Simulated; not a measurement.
Geometry relaxation of CH₅FOSi (charge +1)

CH₅FOSi, charge +1, multiplicity 2, computed with PBE0/def2-SVP, UKS.

The geometry comes from this level: PBE0-D4/def2-TZVP. Figures and captions count atoms from 1; the log counts them from 0 in places.

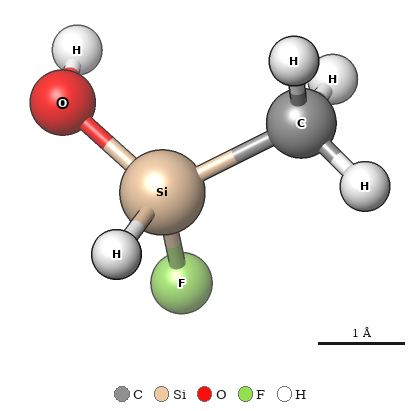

Fig. 1: The input geometry (ball-and-stick view, seen at a tilt).

### Input file
```yaml
crystal:
  periodic: [false, false, false]
  atoms:
    - {symbol: C, position_ang: [-1.059200, 0.382700, 0.202100]}
    - {symbol: Si, position_ang: [0.598700, -0.059400, -0.491700]}
    - {symbol: O, position_ang: [1.699800, -0.426000, 0.658800]}
    - {symbol: F, position_ang: [0.386100, -1.319200, -1.457200]}
    - {symbol: H, position_ang: [-1.759300, 0.624200, -0.601500]}
    - {symbol: H, position_ang: [-0.982100, 1.251700, 0.860100]}
    - {symbol: H, position_ang: [-1.484000, -0.445000, 0.776700]}
    - {symbol: H, position_ang: [1.214000, 1.018000, -1.292600]}
    - {symbol: H, position_ang: [1.474600, -1.073100, 1.328200]}
basis:
  gaussian: {orbitals: def2-SVP}
total_charge: 1
magnetization: {spin_polarized: true, initial_magnetization: 1}
hamiltonian: {xc: pbe0}
relax: {}
```

Run as:
```bash
dft run molecule.yaml --threads 1 --pin off --max-ram 3480MiB --events-out events.jsonl --progress --plain --runs-dir runs
```

### Log
```
The last accepted step is kept in runs//last_step.txt (removed where the run ends without a failure and the disk answers)
Functional definition: PBE0
  name "PBE0"
  parameter a = 0.25
  parameter kappa = 0.804
  parameter beta = 0.06672455060314922
  exchange = (1 - a)*pbe_x(kappa = kappa, mu = beta*pi^2/3) + a*exact_x
  correlation = pbe_c(beta = beta)
880 factors; integrals over basis functions are off by at most 3.6e-4 eV
mean field evaluation 1: about -13719.5201 eV, gradient 6.4e1 eV
mean field evaluation 2: about -13691.8270 eV, gradient 1.0e2 eV
mean field evaluation 4: about -13735.2440 eV, gradient 8.5e0 eV
mean field evaluation 8: about -13735.6006 eV, gradient 2.3e-1 eV
mean field evaluation 16: about -13735.6065 eV, gradient 1.7e-3 eV
mean field -13735.60647165 eV, -504.7742275046 hartree, gradient 2.2e-5 eV, S^2 0.757488; 2 other end points of the search recorded, 0 dependent functions left out
the calculation of the forces begins
reference -13735.60649276 eV, -504.7742282804 hartree; 21, 20 occupied and 64, 65 virtual orbitals, 880 factors
relax step   1: F+E_penalty+E_count = -13735.60647165 eV  Δ(F+E_penalty+E_count) = +0.000e0 eV  max|allowed force component| = 2.318e0 eV/Å  Δτ_max = 0.0000 Å  (54 SCF iters, accepted)
these checks for a lower state are left out or cut short: starts, cluster_reference, orbital_swaps, neighbouring_geometries, increment
880 factors; integrals over basis functions are off by at most 3.6e-4 eV
mean field evaluation 32: about -13735.7363 eV, gradient 6.8e0 eV
mean field -13736.01896086 eV, -504.7893862037 hartree, gradient 2.0e-5 eV, S^2 0.757628; 0 other end points of the search recorded, 0 dependent functions left out
the calculation of the forces begins
reference -13736.01898232 eV, -504.7893869923 hartree; 21, 20 occupied and 64, 65 virtual orbitals, 880 factors
relax step   2: F+E_penalty+E_count = -13736.01896086 eV  Δ(F+E_penalty+E_count) = -4.125e-1 eV  max|allowed force component| = 1.843e0 eV/Å  Δτ_max = 0.1333 Å  (37 SCF iters, accepted)
these checks for a lower state are left out or cut short: starts, cluster_reference, orbital_swaps, neighbouring_geometries, increment
880 factors; integrals over basis functions are off by at most 3.9e-4 eV
mean field -13736.16998838 eV, -504.7949363627 hartree, gradient 2.0e-5 eV, S^2 0.757082; 0 other end points of the search recorded, 0 dependent functions left out
the calculation of the forces begins
reference -13736.17001014 eV, -504.7949371624 hartree; 21, 20 occupied and 64, 65 virtual orbitals, 880 factors
relax step   3: F+E_penalty+E_count = -13736.16998838 eV  Δ(F+E_penalty+E_count) = -1.510e-1 eV  max|allowed force component| = 2.569e0 eV/Å  Δτ_max = 0.1945 Å  (38 SCF iters, accepted)
these checks for a lower state are left out or cut short: starts, cluster_reference, orbital_swaps, neighbouring_geometries, increment
880 factors; integrals over basis functions are off by at most 4.1e-4 eV
mean field -13736.32548004 eV, -504.8006505758 hartree, gradient 5.1e-5 eV, S^2 0.754984; 0 other end points of the search recorded, 0 dependent functions left out
the calculation of the forces begins
reference -13736.32550163 eV, -504.8006513689 hartree; 21, 20 occupied and 64, 65 virtual orbitals, 880 factors
relax step   4: F+E_penalty+E_count = -13736.32548004 eV  Δ(F+E_penalty+E_count) = -1.555e-1 eV  max|allowed force component| = 7.930e-1 eV/Å  Δτ_max = 0.1128 Å  (33 SCF iters, accepted)
these checks for a lower state are left out or cut short: starts, cluster_reference, orbital_swaps, neighbouring_geometries, increment
880 factors; integrals over basis functions are off by at most 3.5e-4 eV
mean field -13736.35400350 eV, -504.8016987933 hartree, gradient 2.5e-5 eV, S^2 0.755530; 0 other end points of the search recorded, 0 dependent functions left out
the calculation of the forces begins
reference -13736.35402525 eV, -504.8016995927 hartree; 21, 20 occupied and 64, 65 virtual orbitals, 880 factors
relax step   5: F+E_penalty+E_count = -13736.35400350 eV  Δ(F+E_penalty+E_count) = -2.852e-2 eV  max|allowed force component| = 6.707e-1 eV/Å  Δτ_max = 0.0940 Å  (31 SCF iters, accepted)
these checks for a lower state are left out or cut short: starts, cluster_reference, orbital_swaps, neighbouring_geometries, increment
880 factors; integrals over basis functions are off by at most 3.8e-4 eV
mean field evaluation 64: about -13736.3472 eV, gradient 7.8e-4 eV
mean field -13736.34721931 eV, -504.8014494791 hartree, gradient 1.9e-5 eV, S^2 0.755151; 0 other end points of the search recorded, 0 dependent functions left out
the calculation of the forces begins
reference -13736.34724116 eV, -504.8014502822 hartree; 21, 20 occupied and 64, 65 virtual orbitals, 880 factors
relax step   6: F+E_penalty+E_count = -13736.34721931 eV  Δ(F+E_penalty+E_count) = +6.784e-3 eV  max|allowed force component| = 6.587e-1 eV/Å  Δτ_max = 0.1621 Å  (33 SCF iters, rejected (line search))
these checks for a lower state are left out or cut short: starts, cluster_reference, orbital_swaps, neighbouring_geometries, increment
880 factors; integrals over basis functions are off by at most 3.9e-4 eV
mean field -13736.37002542 eV, -504.8022875881 hartree, gradient 6.5e-5 eV, S^2 0.755250; 0 other end points of the search recorded, 0 dependent functions left out
the calculation of the forces begins
reference -13736.37004723 eV, -504.8022883895 hartree; 21, 20 occupied and 64, 65 virtual orbitals, 880 factors
relax step   7: F+E_penalty+E_count = -13736.37002542 eV  Δ(F+E_penalty+E_count) = -1.602e-2 eV  max|allowed force component| = 1.689e-1 eV/Å  Δτ_max = 0.0611 Å  (30 SCF iters, accepted)
these checks for a lower state are left out or cut short: starts, cluster_reference, orbital_swaps, neighbouring_geometries, increment
880 factors; integrals over basis functions are off by at most 3.9e-4 eV
mean field -13736.37235193 eV, -504.8023730858 hartree, gradient 4.6e-5 eV, S^2 0.755173; 0 other end points of the search recorded, 0 dependent functions left out
the calculation of the forces begins
reference -13736.37237369 eV, -504.8023738854 hartree; 21, 20 occupied and 64, 65 virtual orbitals, 880 factors
relax step   8: F+E_penalty+E_count = -13736.37235193 eV  Δ(F+E_penalty+E_count) = -2.327e-3 eV  max|allowed force component| = 4.051e-2 eV/Å  Δτ_max = 0.0206 Å  (30 SCF iters, accepted)
these checks for a lower state are left out or cut short: starts, cluster_reference, orbital_swaps, neighbouring_geometries, increment
880 factors; integrals over basis functions are off by at most 3.9e-4 eV
mean field -13736.37255340 eV, -504.8023804896 hartree, gradient 2.6e-5 eV, S^2 0.755169; 0 other end points of the search recorded, 0 dependent functions left out
the calculation of the forces begins
reference -13736.37257512 eV, -504.8023812880 hartree; 21, 20 occupied and 64, 65 virtual orbitals, 880 factors
relax step   9: F+E_penalty+E_count = -13736.37255340 eV  Δ(F+E_penalty+E_count) = -2.015e-4 eV  max|allowed force component| = 1.860e-2 eV/Å  Δτ_max = 0.0143 Å  (27 SCF iters, accepted)
these checks for a lower state are left out or cut short: starts, cluster_reference, orbital_swaps, neighbouring_geometries, increment
880 factors; integrals over basis functions are off by at most 3.9e-4 eV
mean field -13736.37267021 eV, -504.8023847823 hartree, gradient 1.3e-5 eV, S^2 0.755186; 0 other end points of the search recorded, 0 dependent functions left out
the calculation of the forces begins
reference -13736.37269194 eV, -504.8023855808 hartree; 21, 20 occupied and 64, 65 virtual orbitals, 880 factors
relax step  10: F+E_penalty+E_count = -13736.37267021 eV  Δ(F+E_penalty+E_count) = -1.168e-4 eV  max|allowed force component| = 7.785e-3 eV/Å  Δτ_max = 0.0072 Å  (27 SCF iters, accepted)
880 factors; integrals over basis functions are off by at most 3.9e-4 eV
mean field evaluation 96: about -13736.3438 eV, gradient 2.3e0 eV
```

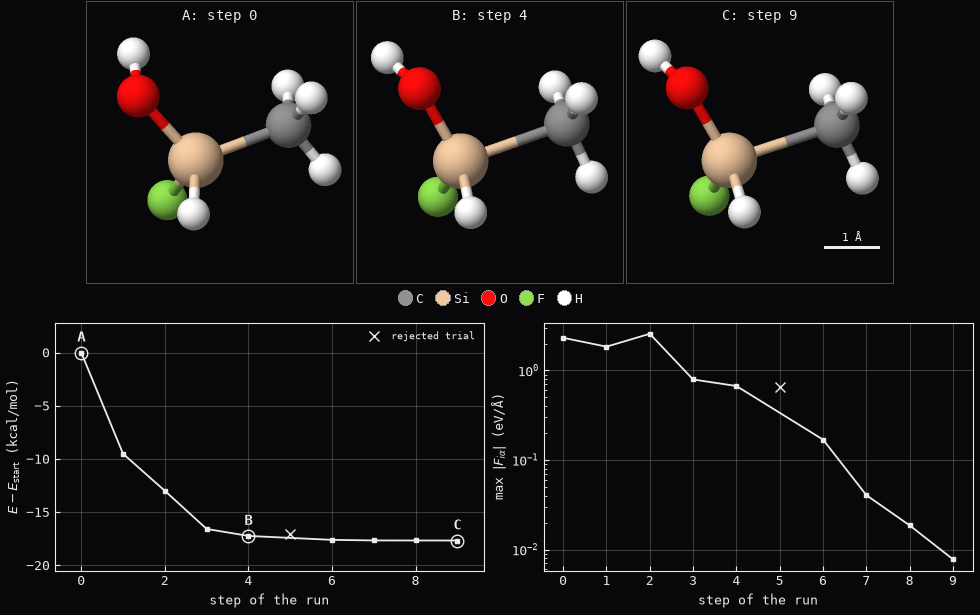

Fig. 2: Frames of the relaxation (ball-and-stick view, seen at a tilt) above the curves, on which the letters mark them (the first geometry is step 0 here and step 1 in the log).

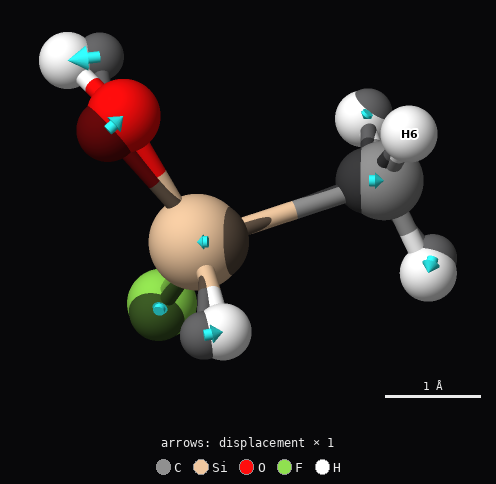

Fig. 3: Start (faint) and end (solid) with the displacements as teal arrows, at true length (ball-and-stick view, seen at a tilt). The two geometries are laid on each other by the best rigid fit. Over 9 geometry steps the energy falls by 17.7 kcal/mol. Largest force component: 2.3 eV/Å at the start, 0.0078 eV/Å at the end. The line search rejected the trial step at point 5 (counted from 0) and went back. The atom that moves furthest after the best rigid fit is H9 (0.34 Å). By element the largest moves are H 0.34 Å, O 0.22 Å, C 0.15 Å, F 0.13 Å, Si 0.12 Å. Distances before and after: C1–Si2 1.851 → 2.099 Å, Si2–O3 1.634 → 1.597 Å, Si2–F4 1.601 → 1.585 Å, O3–H9 0.958 → 0.969 Å. Among the angles that change: C1–Si2–H8 113.7° → 98.0°, Si2–C1–H7 111.4° → 97.0°, Si2–O3–H9 119.0° → 130.9°. (Atoms are counted from 1 in the order of the input.)

```
mean field -13736.37267021 eV, -504.8023847823 hartree, gradient 1.3e-5 eV, S^2 0.755186; 1 other end points of the search recorded, 0 dependent functions left out
the calculation of the forces begins
reference -13736.37269194 eV, -504.8023855808 hartree; 21, 20 occupied and 64, 65 virtual orbitals, 880 factors
Total energy: -13736.37269194 eV, -504.8023855808 hartree
Atom 0 at    -1.186840     0.470574     0.215750 Å, force     0.003710     0.003909    -0.007746 eV/Å
Atom 1 at     0.685260    -0.142801    -0.508832 Å, force    -0.007785    -0.006517     0.004020 eV/Å
Atom 2 at     1.547320    -0.389774     0.813007 Å, force    -0.003327    -0.004545     0.004194 eV/Å
Atom 3 at     0.295432    -1.403579    -1.386120 Å, force     0.000178     0.002431     0.001091 eV/Å
Atom 4 at    -1.676492     0.693375    -0.743758 Å, force     0.001969    -0.000866     0.004404 eV/Å
Atom 5 at    -0.937475     1.322207     0.862450 Å, force    -0.001306    -0.000849     0.000801 eV/Å
Atom 6 at    -1.456388    -0.475003     0.710551 Å, force    -0.001458    -0.001986     0.000311 eV/Å
Atom 7 at     1.032425     1.088344    -1.251355 Å, force     0.003215     0.003762    -0.003624 eV/Å
Atom 8 at     1.785359    -1.209441     1.271207 Å, force     0.004803     0.004661    -0.003452 eV/Å
Dipole moment:    -0.251980     0.321305     0.334351 e Å
```

### Trajectory as extended XYZ (Å, eV, eV/Å), 10 frames, from step=1 to step=10
```
9
Properties=species:S:1:pos:R:3:forces:R:3 step=1 energy=-13735.60647
C    -1.0592    0.3827    0.2021   -2.3178   1.1233   1.4161
Si    0.5987   -0.0594   -0.4917    1.9723  -1.6768  -1.3276
O     1.6998   -0.4260    0.6588   -1.0313   0.9156   0.1371
F     0.3861   -1.3192   -1.4572   -0.3210   0.2295   0.1638
H    -1.7593    0.6242   -0.6015    0.2947  -0.0061  -0.8716
H    -0.9821    1.2517    0.8601    0.4761   0.3150   0.1388
H    -1.4840   -0.4450    0.7767    0.4661  -0.7280   0.0877
H     1.2140    1.0180   -1.2926   -0.0664   0.6951  -0.3270
H     1.4746   -1.0731    1.3282    0.5274  -0.8676   0.5827
9
Properties=species:S:1:pos:R:3:forces:R:3 step=2 energy=-13736.01896
C    -1.0848    0.4191    0.2186   -1.7142   0.6431   0.7710
Si    0.5967   -0.0752   -0.4920    1.8429  -0.9123  -1.0643
O     1.6461   -0.3834    0.7288   -1.1160  -0.5746   0.7139
F     0.3768   -1.3545   -1.4253   -0.2205   0.2657   0.2427
H    -1.7067    0.6141   -0.6802    0.3804  -0.0640  -0.0541
H    -0.9640    1.3119    0.8529    0.1383  -0.0535  -0.0572
H    -1.4287   -0.4679    0.7852    0.2972  -0.0403  -0.0955
H     1.1246    1.0808   -1.3020   -0.1970   0.0597   0.1218
H     1.5285   -1.1909    1.2970    0.5889   0.6762  -0.5783
9
Properties=species:S:1:pos:R:3:forces:R:3 step=3 energy=-13736.16999
C    -1.1413    0.4699    0.2383   -0.5491  -0.1526  -0.2377
Si    0.6224   -0.1083   -0.5080    1.1760   0.0534   0.1153
O     1.5565   -0.3377    0.8273   -0.4728  -2.5436   0.2875
F     0.3749   -1.4183   -1.3800   -0.1066   0.2637   0.1827
H    -1.6447    0.6223   -0.7515    0.1974  -0.0348   0.5272
H    -0.9791    1.3715    0.8507   -0.0151  -0.1303  -0.0787
H    -1.3989   -0.4643    0.7844    0.0209   0.3414  -0.1297
H     1.0428    1.1232   -1.2818   -0.1724  -0.3660   0.2236
H     1.6560   -1.3042    1.2035   -0.0784   2.5687  -0.8902
9
Properties=species:S:1:pos:R:3:forces:R:3 step=4 energy=-13736.32548
C    -1.1687    0.4669    0.2250    0.0532   0.1070   0.2874
Si    0.7131   -0.1285   -0.5177   -0.1564   0.0383   0.3903
O     1.4929   -0.3724    0.8771   -0.2380   0.5616  -0.7930
F     0.3479   -1.4219   -1.3616    0.0915   0.1128   0.0130
H    -1.6454    0.6594   -0.7322   -0.1960   0.0307  -0.4859
H    -0.9715    1.3413    0.8516    0.1586   0.1255   0.0584
H    -1.4518   -0.4423    0.7598   -0.0106  -0.2861   0.0585
H     1.0264    1.1037   -1.2779    0.0673  -0.0817   0.0456
H     1.7457   -1.2522    1.1589    0.2305  -0.6082   0.4258
9
Properties=species:S:1:pos:R:3:forces:R:3 step=5 energy=-13736.35400
C    -1.1886    0.4605    0.2375    0.0395   0.0263  -0.1365
Si    0.6671   -0.1248   -0.5186   -0.1024   0.0553  -0.6549
O     1.5073   -0.3702    0.8025    0.3717  -0.3026   0.6707
F     0.3295   -1.3962   -1.4052   -0.0973   0.0618   0.0381
H    -1.6815    0.6545   -0.7289   -0.0101  -0.0059   0.0372
H    -0.9374    1.3301    0.8579   -0.0190   0.0145   0.0225
H    -1.4463   -0.4718    0.7602   -0.0274  -0.0078   0.0069
H     1.1040    1.0785   -1.2627   -0.1626   0.0420   0.0004
H     1.7346   -1.2067    1.2403    0.0077   0.1164   0.0156
9
Properties=species:S:1:pos:R:3:forces:R:3 step=6 energy=-13736.34722 accepted=F
C    -1.1728    0.4594    0.2253   -0.0612   0.0152  -0.0376
Si    0.6765   -0.1491   -0.5548    0.2065  -0.5111   0.6587
O     1.5230   -0.4192    0.7821   -0.2111   0.3421  -0.4343
F     0.2667   -1.3986   -1.4452    0.0461   0.1632   0.0676
H    -1.6576    0.7122   -0.7329    0.0263  -0.0238   0.0862
H    -0.9132    1.2923    0.8939   -0.0077  -0.0285  -0.0424
H    -1.4577   -0.4919    0.7018    0.0015   0.0332  -0.0340
H     1.0389    1.0838   -1.2640    0.0772   0.1213  -0.1209
H     1.7848   -1.1349    1.3767   -0.0776  -0.1116  -0.1433
9
Properties=species:S:1:pos:R:3:forces:R:3 step=7 energy=-13736.37003
C    -1.1768    0.4622    0.2208   -0.1513   0.0497  -0.0065
Si    0.6854   -0.1367   -0.5215   -0.0133  -0.0836  -0.0392
O     1.5360   -0.3925    0.8055    0.0927  -0.1423   0.1447
F     0.2938   -1.3971   -1.4022    0.0189   0.0717   0.0274
H    -1.6754    0.6784   -0.7379    0.0560  -0.0133   0.0240
H    -0.9385    1.3212    0.8623    0.0349  -0.0054  -0.0122
H    -1.4624   -0.4717    0.7289    0.0491  -0.0077  -0.0206
H     1.0523    1.0939   -1.2599   -0.0217  -0.0380   0.0197
H     1.7742   -1.2036    1.2868   -0.0654   0.1689  -0.1373
9
Properties=species:S:1:pos:R:3:forces:R:3 step=8 energy=-13736.37235
C    -1.1900    0.4679    0.2200    0.0327   0.0012  -0.0165
Si    0.6867   -0.1418   -0.5126    0.0000   0.0103   0.0405
O     1.5471   -0.3875    0.8116   -0.0125  -0.0092  -0.0115
F     0.2967   -1.4031   -1.3886   -0.0059  -0.0049  -0.0029
H    -1.6689    0.6912   -0.7450   -0.0084  -0.0018   0.0090
H    -0.9369    1.3195    0.8655   -0.0039  -0.0031  -0.0033
H    -1.4707   -0.4733    0.7168    0.0088   0.0013  -0.0101
H     1.0387    1.0879   -1.2549   -0.0085  -0.0028   0.0003
H     1.7859   -1.2069    1.2702   -0.0023   0.0088  -0.0054
9
Properties=species:S:1:pos:R:3:forces:R:3 step=9 energy=-13736.37255
C    -1.1860    0.4704    0.2159   -0.0084  -0.0009  -0.0046
Si    0.6861   -0.1442   -0.5090   -0.0186  -0.0136   0.0102
O     1.5490   -0.3909    0.8124   -0.0080   0.0023  -0.0020
F     0.2981   -1.4047   -1.3878    0.0019   0.0092   0.0069
H    -1.6727    0.6935   -0.7451    0.0006  -0.0004   0.0044
H    -0.9357    1.3224    0.8617    0.0010  -0.0014   0.0005
H    -1.4624   -0.4727    0.7122    0.0089  -0.0004  -0.0036
H     1.0255    1.0898   -1.2496    0.0162   0.0042  -0.0072
H     1.7867   -1.2097    1.2721    0.0065   0.0009  -0.0046
9
Properties=species:S:1:pos:R:3:forces:R:3 step=10 energy=-13736.37267
C    -1.1868    0.4706    0.2157    0.0037   0.0039  -0.0077
Si    0.6853   -0.1428   -0.5088   -0.0078  -0.0065   0.0040
O     1.5473   -0.3898    0.8130   -0.0033  -0.0045   0.0042
F     0.2954   -1.4036   -1.3861    0.0002   0.0024   0.0011
H    -1.6765    0.6934   -0.7438    0.0020  -0.0009   0.0044
H    -0.9375    1.3222    0.8625   -0.0013  -0.0008   0.0008
H    -1.4564   -0.4750    0.7106   -0.0015  -0.0020   0.0003
H     1.0324    1.0883   -1.2514    0.0032   0.0038  -0.0036
H     1.7854   -1.2094    1.2712    0.0048   0.0047  -0.0035
```

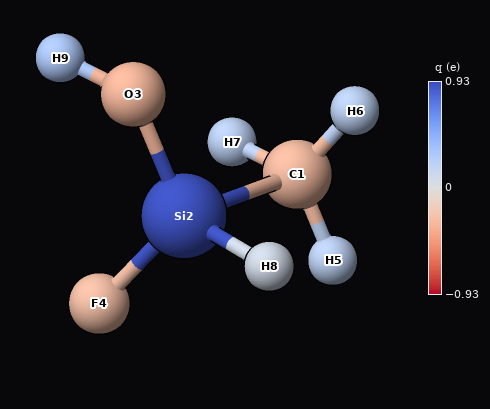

Fig. 4: Mulliken charges, as the colour of each atom (ball-and-stick view, seen at a tilt; atoms are numbered from 1 in the order of the input). By element: C −0.27, Si +0.88, O −0.29, F −0.25 and H +0.07 to +0.27 e.

### Results in brief

```tsv
quantity	value
outcome	converged
total energy	−504.802386 hartree
basis functions	85
largest force	0.011 eV/Å
⟨S²⟩	0.755
SCF solution under orbital rotations	stable
hardware	1 thread of Intel Xeon @ 2.50GHz (Skylake/Cascade Lake), 32 GiB of memory available, shared host
wall time	61 s
peak memory	0.23 GiB
```
